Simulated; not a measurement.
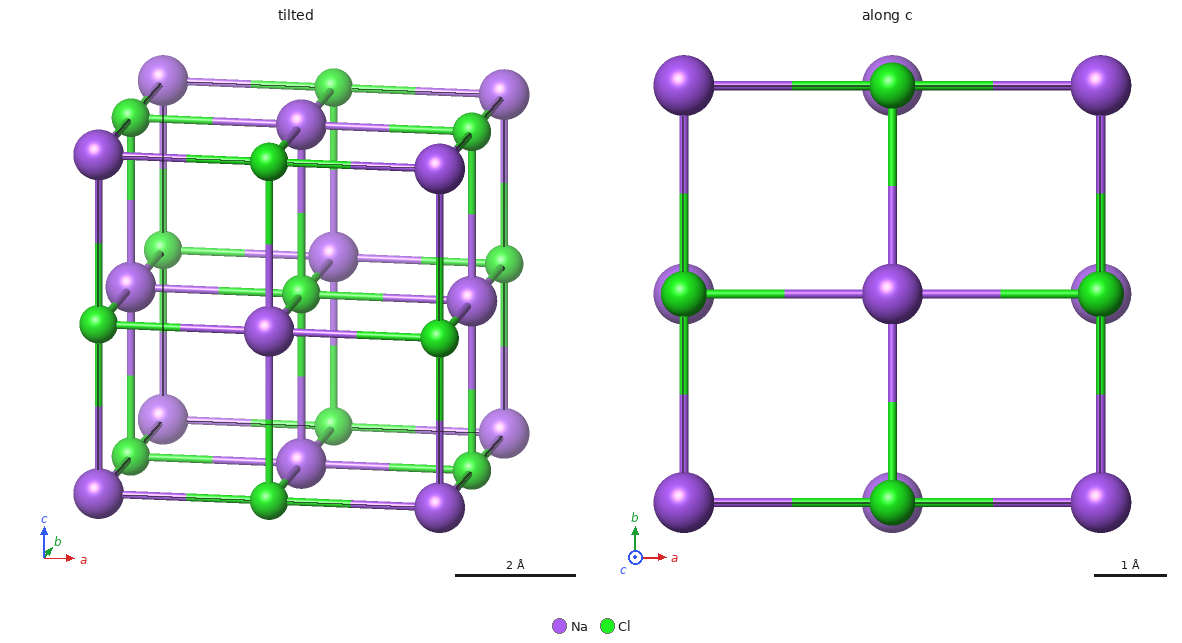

The structure above is drawn in ball-and-stick style and viewed slightly off an axis and along the c axis. Lines trace the edges of the conventional unit cell. Cell: a = 5.83 Å, b = 5.83 Å, c = 5.83 Å, α = 90.00°, β = 90.00°, γ = 90.00°.

The structure was taken from a generated cell, made by putting these elements into a known structure type (the compound may or may not exist in this form). The atoms were relaxed in a fixed cell with DFT, PAW plane waves, PBE.

**Describe the crystal.**

The solid is NaCl. It takes space group Fm-3m (No. 225) on a face-centred cubic lattice. Prototype: rock salt (NaCl type). Cell content: 4 Na, 4 Cl, that is 4 formula units. About every Na there are six Cl in an octahedral arrangement at about 2.9 Å. Each Cl atom is coordinated by six Na in an octahedral arrangement at about 2.9 Å. The bonds build a three-dimensional framework.

Calculation details: DFT, PAW plane waves, PBE; plane waves up to 420 eV, k-points about 0.23 Å⁻¹ apart, cold smearing of 0.064 eV, no spin polarisation.

**Classify it as metallic or gapped, with the value.**

An insulator at this level, with a gap of 4.75 eV on the k-mesh.

**What does a Bader analysis give?**

Na +0.88 e; Cl -0.88 e.

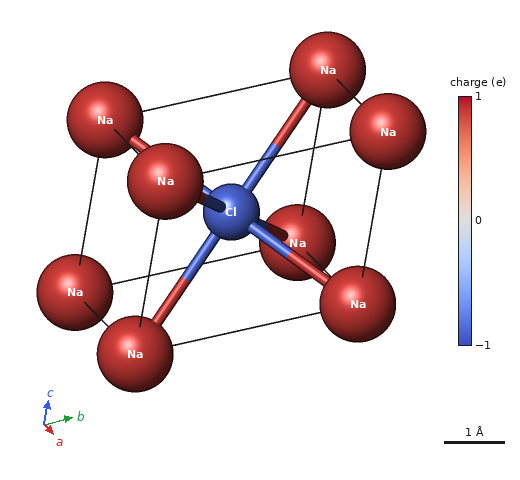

The atoms coloured by those charges. The run's cell of 2 atoms is drawn, so axes and origin can differ from the first picture.

**Do the forces and the stress vanish for this geometry?**

No. All forces vanish to within 0.01 eV/Å. The pressure is -1.4 GPa, so the cell would contract.

The run behind this (2 atoms in its input) needed 4.5 s of wall time on 2 threads of Arm Neoverse V1. Command: `dft run input.yaml --threads 2 --pin off --max-ram 3584MiB --backend cpu --events-out ev --progress --plain --runs-dir out`. The host was shared, so the time is rough. The program was a development build.
